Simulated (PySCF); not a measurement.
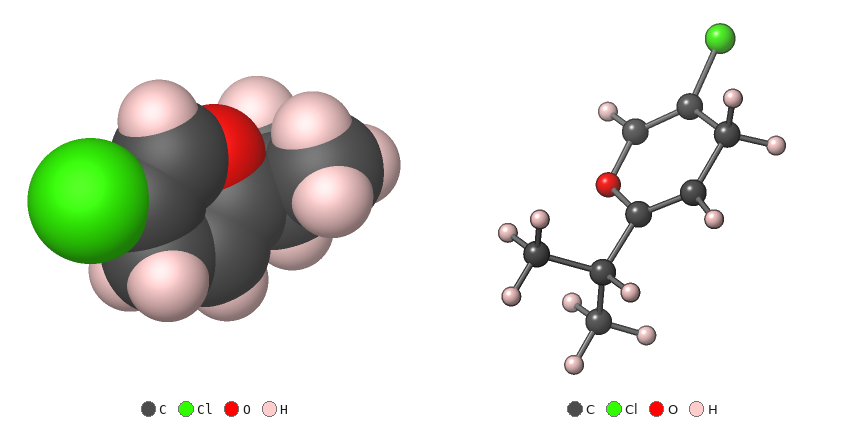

Both panels show the same species.

The geometry was computed by an optimisation with PBE0-D3(BJ)/def2-SVP. No frequency run is at hand to confirm it as a minimum.

Identify the structure.

Formula C₈H₁₁ClO. Its SMILES string is `CC(C)C1=CCC(Cl)=CO1`. Independent rings (smallest set): 1 of 6 members. Among its groups: ether, alkene, C–Cl bond. The point group is Cs. Coordination: 4 C tetrahedral; 4 C trigonal planar; 1 O bent.

More results for the same structure follow; atom numbers are the same in all pictures, views and colours differ.

## Geometry

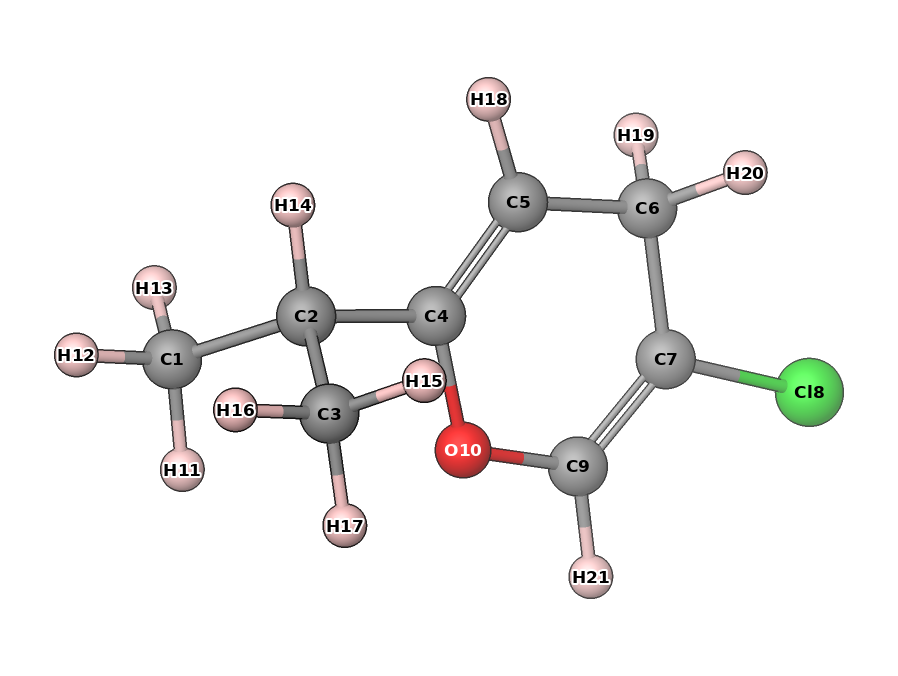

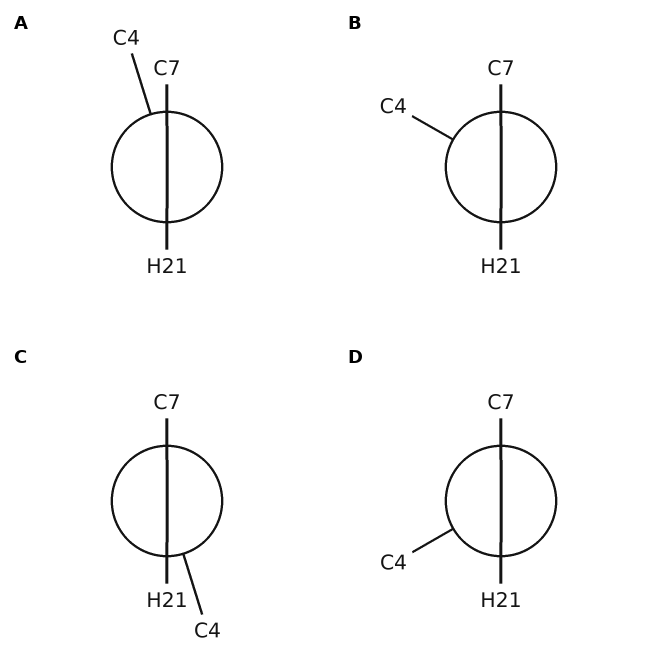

Distant atoms are faded towards the background colour. Bonds that would overlap in a projection are set slightly apart. No frequency run is at hand to confirm it as a minimum.

Which Newman projection shows the view along C9–O10, with C9 in front?

Answer. A. The torsion angle C7–C9–O10–C4 is 0°, synperiplanar (eclipsed).

## NMR shielding

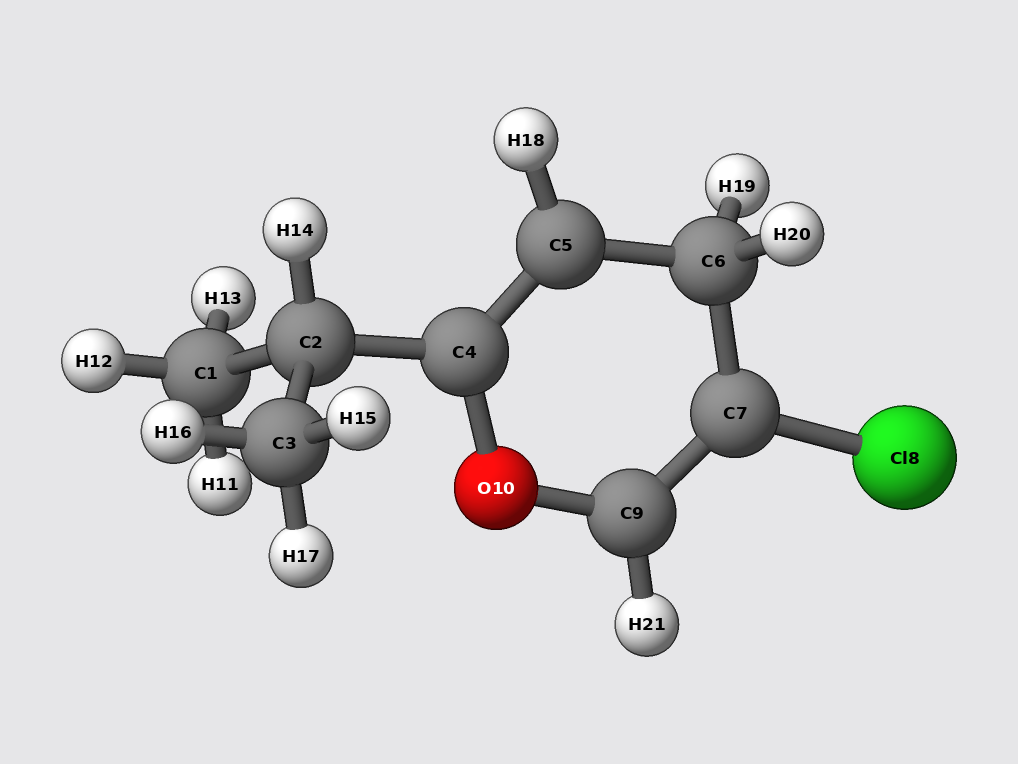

No frequency run is at hand to confirm it as a minimum. Properties computed with GIAO PBE0/pcSseg-1 NMR shielding, non-relativistic, IEF-PCM cyclohexane (PySCF 2.14.0). Principal shieldings σ11 ≤ σ22 ≤ σ33, span Ω = σ33 − σ11, skew κ = 3(σiso − σ22)/Ω.

Give the shielding tensors of the Cl atoms.

| atom | σ11 | σ22 | σ33 | σiso | Ω | κ |
| --- | --- | --- | --- | --- | --- | --- |
| Cl8 | 637.0 | 663.4 | 1022.0 | 774.1 | 385.0 | 0.86 |

Shieldings and span in ppm.

## Quadrupole coupling

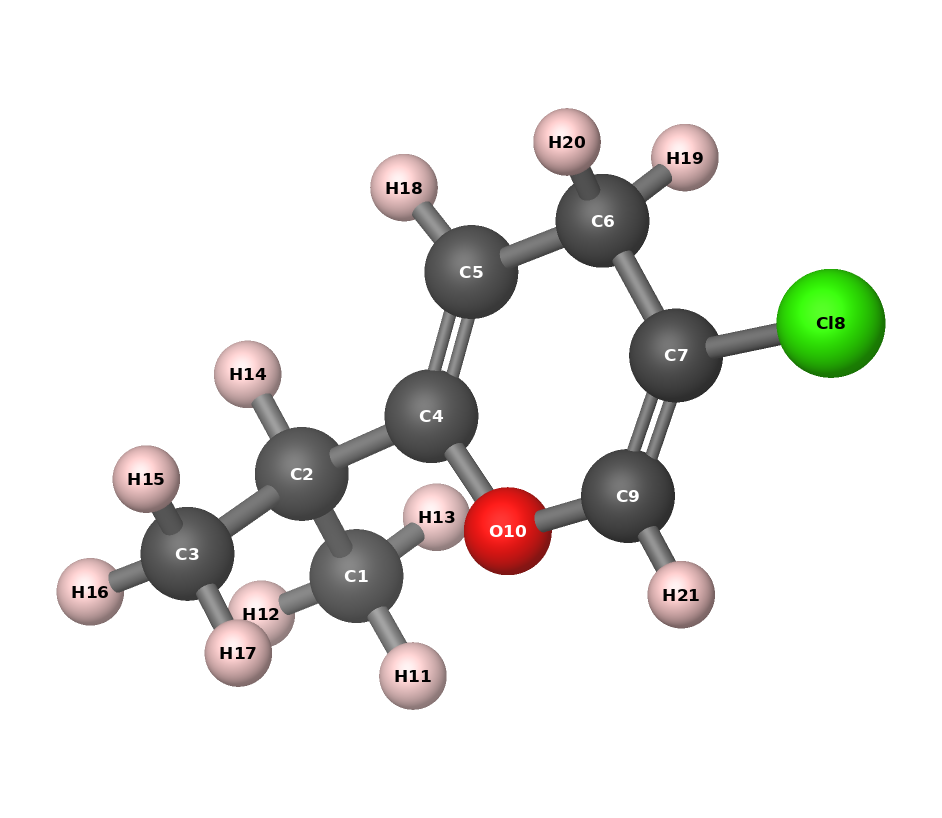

No frequency run is at hand to confirm it as a minimum. Electric field gradients from the ground-state density, PBE0/pcSseg-1 in chloroform (IEF-PCM) (PySCF 2.14.0), non-relativistic apart from any core potentials.

Give the largest field-gradient component, the quadrupole coupling constant and the asymmetry for 35Cl at Cl8 (Q = −81.7 mb), 17O at O10 (Q = −25.6 mb), 2H at H11 (Q = 2.86 mb), 2H at H12 (Q = 2.86 mb).

```tsv
atom	V_zz (a.u.)	e²qQ/h (MHz)	η
Cl8	3.851	−73.9	0.06
O10	1.766	−10.62	0.52
H11	0.291	0.195	0.02
H12	0.292	0.196	0.03
```

## Ring current

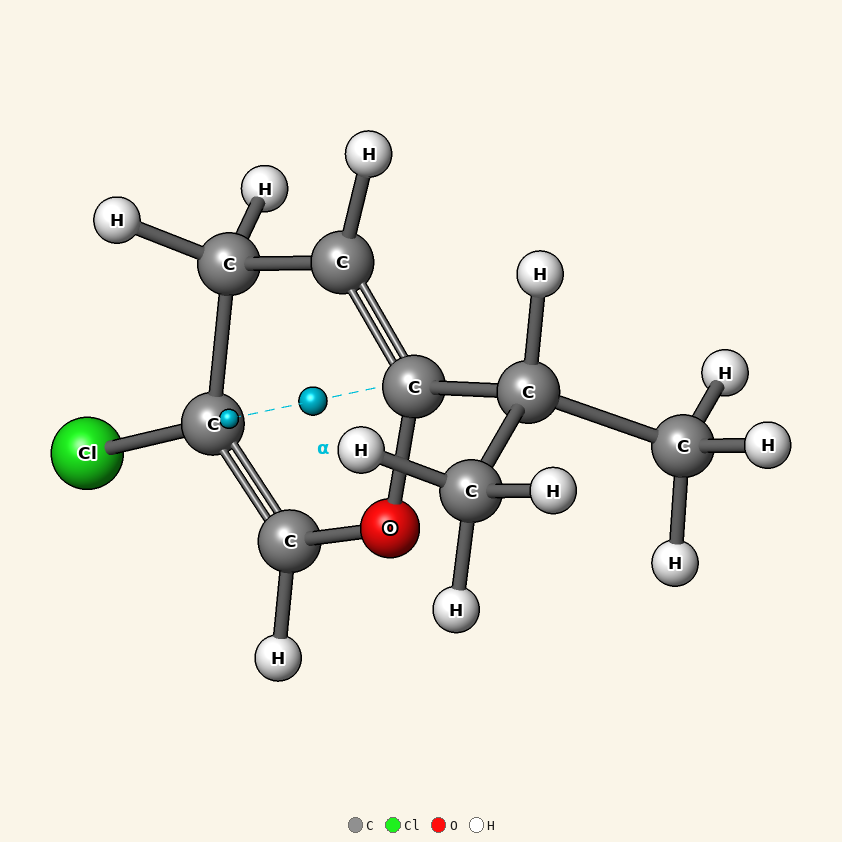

The small points mark where nucleus-independent chemical shifts (NICS) were computed: at the centre of each lettered ring and 1 Å above and below it. No frequency run is at hand to confirm it as a minimum. Properties computed with GIAO PBE0/pcSseg-1 NMR shielding, non-relativistic, IEF-PCM cyclohexane (PySCF 2.14.0).

Give NICS(0), NICS(1) and the out-of-plane component NICS(1)zz for each ring (means of the two sides).

| ring | members | NICS(0) | NICS(1) | NICS(1)zz |
| --- | --- | --- | --- | --- |
| α | C5O | 1.6 | 0.0 | 6.6 |

Values in ppm.

What do the values say about the ring currents?

Answer. Ring α: weak, as in a non-aromatic ring. NICS is one index among several.

Wall time of the runs with 21 atoms in the input: PBE0/pcSseg-1 NMR shielding (2 runs), 2.3 to 2.4 min each; PBE0-D3(BJ)/def2-SVP geometry optimisation, 5 min. They ran on one thread (processor not recorded). The times give a sense of scale, and aren't a controlled comparison.
